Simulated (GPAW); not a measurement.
# Charge redistribution in Te

Te, trigonal, space group P3₁21 (No. 152), with a = 4.499 Å and c = 5.940 Å. The map shows the electron density less that of free, spherical, neutral atoms set at the same places, in a plane through a Te atom and its nearest neighbour. It comes from a PBE density from GPAW (a 450 eV cutoff and 5 × 5 × 3 k-points). The geometry is the one relaxed with PBE. Red marks more electrons than in the free atoms, blue fewer; grey discs hide the 0.65 Å about each nucleus in or near the plane.

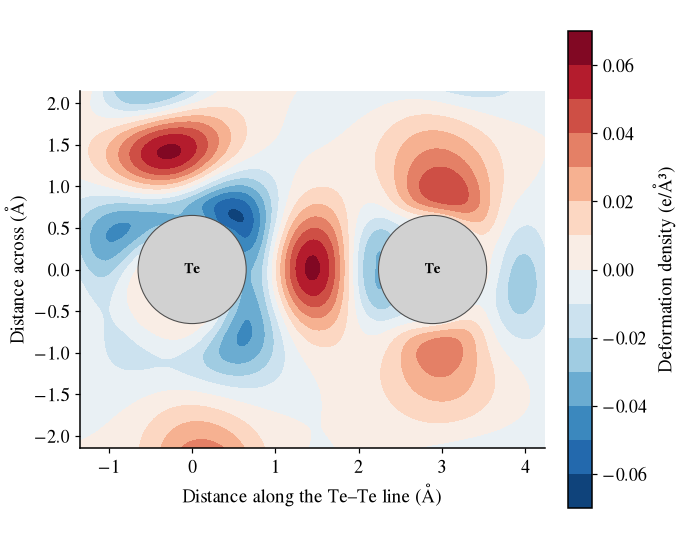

The two atoms are 2.89 Å apart, and the deformation density between them is highest about halfway, at 0.068 e/Å³.

Unless a measurement is named, the values are calculated.

Cost of the run (GPAW, SCF and density, PBE, Te, 3 atoms, k-mesh 5×5×3, cutoff 450 eV): 8.5 s of wall time on 8 MPI ranks of Arm Neoverse N1, shared host.
